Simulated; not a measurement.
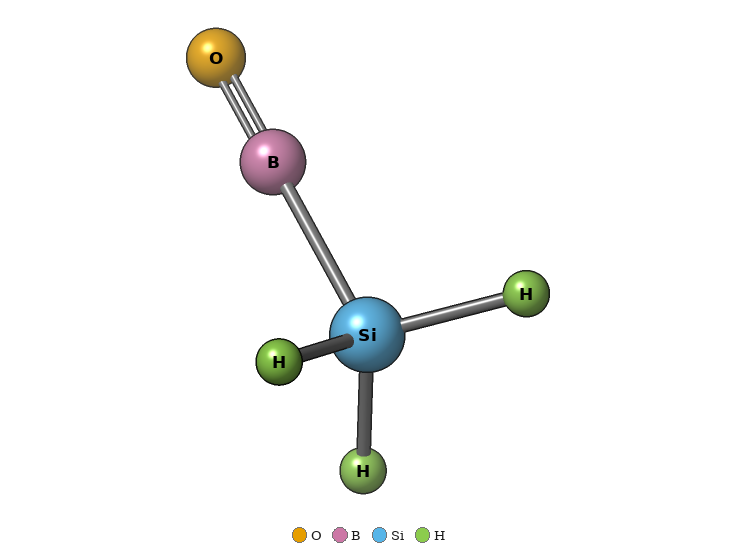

The computed structure is the end point of a PBE0-D4/def2-TZVP optimisation. No frequency run is at hand to confirm it as a minimum. Properties computed with RKS PBE0-D4/def2-TZVP.

What does the calculation give?

The species is BH3OSi (`O=B[SiH3]`).
- dipole moment: 3.30 D

Run time: the PBE0-D4/def2-TZVP relaxation behind this (6 atoms in its input) took 6.5 s of wall time on 2 threads of Arm Neoverse V2. The host was shared, and the program was a development build.
